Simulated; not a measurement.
Single-point calculation, with input and output: SiH$_{2}$ (charge −1)

- system: SiH$_{2}$, charge −1, multiplicity 2
- method: B3LYP/def2-TZVPP, UKS

The geometry was optimised with PBE0/def2-SVP.

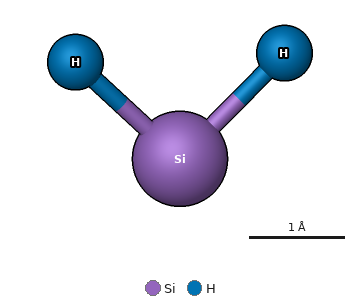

Figure 1. The structure (ball-and-stick view, seen at a tilt).

Input file
```yaml
crystal:
  periodic: [false, false, false]
  atoms:
    - {symbol: Si, position_ang: [0.558370, -0.071016, -0.312192]}
    - {symbol: H, position_ang: [0.410398, 0.633033, 1.079163]}
    - {symbol: H, position_ang: [-0.670268, 0.721783, -0.873771]}
basis:
  gaussian:
    orbitals: def2-TZVPP
total_charge: -1
magnetization:
  spin_polarized: true
  initial_magnetization: 1
hamiltonian:
  xc: {name: B3LYP}
```

Hardware: 1 thread of Arm Neoverse V2, 24 GiB of memory available, shared host.

Launched with:
```bash
dft run job.yaml --threads 1 --pin off --max-ram 3480MiB --events-out events.jsonl --progress --plain --runs-dir runs
```

Output
```
Functional definition: B3LYP
  name "B3LYP"
  parameter a0 = 0.2
  parameter ax = 0.72
  parameter ac = 0.81
  exchange = (1 - a0 - ax)*slater_x + ax*b88_x + a0*exact_x
  correlation = (1 - ac)*vwn_rpa_c + ac*lyp_c
409 factors; their error is unknown
mean field evaluation 1: about -7909.5228 eV, gradient 5.7e0 eV
mean field evaluation 2: about -7909.6365 eV, gradient 3.9e0 eV
mean field evaluation 4: about -7909.7158 eV, gradient 1.2e-1 eV
mean field evaluation 8: about -7909.7249 eV, gradient 9.0e-3 eV
mean field -7909.72487632 eV, -290.6770278005 hartree, gradient 5.1e-5 eV, S^2 0.755450; 0 other end points of the search recorded, 0 dependent functions left out
reference -7909.72507630 eV, -290.6770351497 hartree; 9, 8 occupied and 61, 62 virtual orbitals, 409 factors
Total energy: -7909.72507630 eV, -290.6770351497 hartree
```

Results in brief

| quantity | value |
| --- | --- |
| outcome | converged |
| total energy | −290.677035 hartree |
| basis functions | 70 |
| ⟨S²⟩ | 0.755 |
| SCF solution under orbital rotations | stable |
| wall time | 0.78 s |
| peak memory | 0.095 GiB |
